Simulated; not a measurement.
# H4NSi···H2 (doublet): what the fields show

```yaml
atoms:
  - { symbol: Si, position_ang: [0.0798, 0.0012, -0.2164] }
  - { symbol: H, position_ang: [-0.0669, -0.0005, 2.4501] }
  - { symbol: N, position_ang: [1.6642, 0.0004, -0.9312] }
  - { symbol: H, position_ang: [2.2280, -0.8378, -0.8859] }
  - { symbol: H, position_ang: [2.2306, 0.8367, -0.8823] }
  - { symbol: H, position_ang: [-0.6170, 1.2260, -0.7299] }
  - { symbol: H, position_ang: [-0.6154, -1.2250, -0.7286] }
  - { symbol: H, position_ang: [-0.1302, -0.0011, 3.1606] }
```

Not at a stationary point (largest force 1.6 eV/Å).

Level of theory: UKS PBE0-D4/6-31G*.

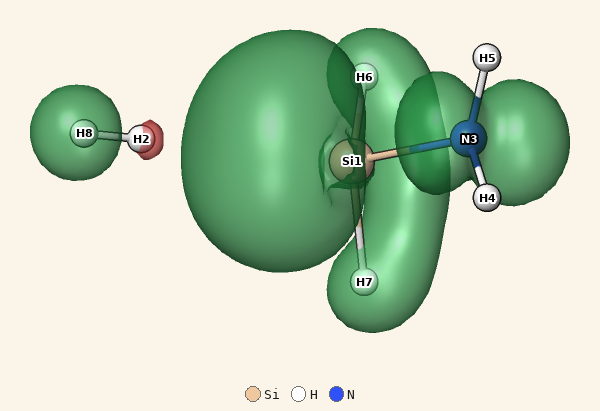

Figure 1. Isosurfaces of the spin density (α minus β) at +0.015 (green) and −0.015 e/Å³ (red), seen from one side.

### Which atoms carry the spin?

The unpaired spin (1 electron) lies mostly on Si1 (about 0.6) and N3 (about 0.2), in electrons by Hirshfeld's partition.

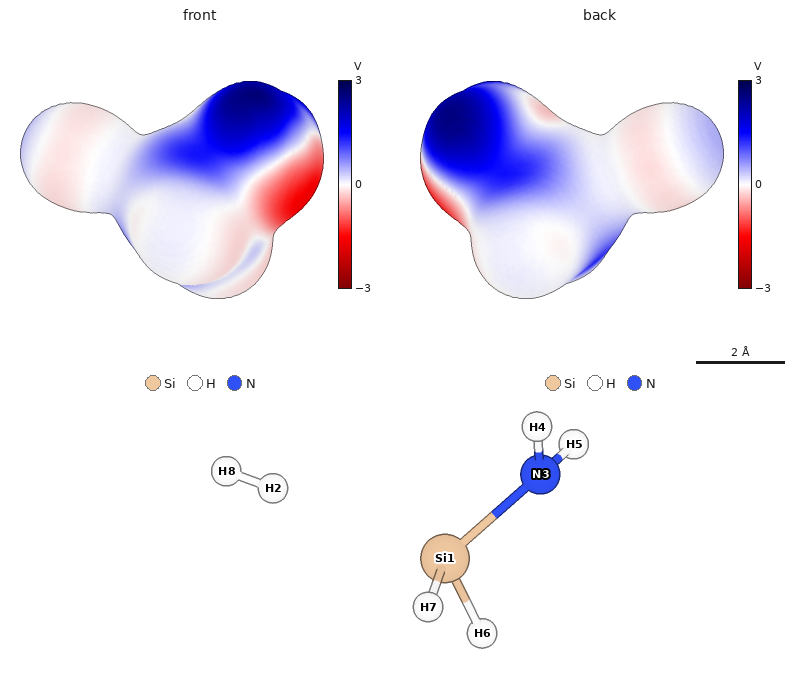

Figure 2. The electrostatic potential painted on the density surface at 0.004 e/bohr³, seen from the front and from behind; the colour scale runs from red (negative) to blue (positive). The bare structure is drawn below in the same view.

### Where is the surface potential most negative and most positive?

The most negative region (about −1.5 V) lies over N3, the most positive (about +2.5 V) over H4 and H5. N3 is a likely acceptor of a hydrogen bond.

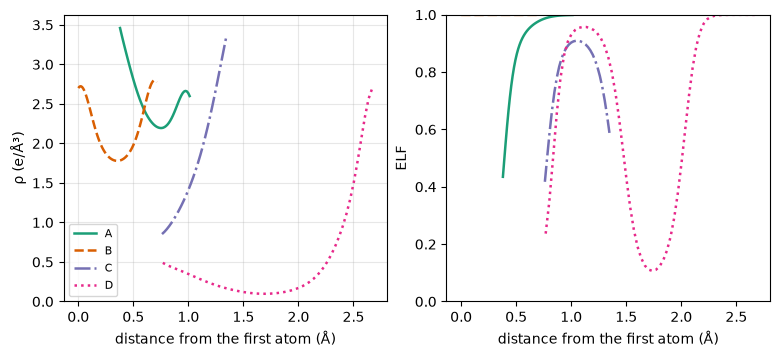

Figure 3. Total electron density and ELF along straight lines between neighbouring atoms. The curves leave out the atomic cores.

### Which curve belongs to which contact (H–H, N–H, Si–H and Si–N)? The first atom named is at distance zero.

Curve A: N–H (1.01 Å): ρ at the midpoint is about 2.8 e/Å³; the ELF climbs to about 1 towards the hydrogen, as it does in any bond to H; an ordinary covalent bond to hydrogen. Curve B: H–H (0.71 Å): ρ is about 1.8 e/Å³ halfway; the ELF peaks at about 1 between the atoms: a covalent bond by its length. Curve C: Si–N (1.74 Å): ρ at the midpoint is about 1 e/Å³; the ELF peaks at about 0.90 between the atoms (a shared but strongly polarised pair). Curve D: Si1···H2 (2.67 Å): the density falls to about 0.1 e/Å³ on the way; the ELF dips to about 0.10 between them.

The PBE0-D4/6-31G* relaxation behind this (8 atoms in its input) needed 16 s of wall time on one thread of Arm Neoverse V1, with a peak memory of 0.12 GiB. Launch command: `dft run input.yaml --threads 1 --pin off --max-ram 2048MiB --backend cpu --events-out ev --progress --plain --runs-dir out`. The host was shared with other jobs. The program was a development build.
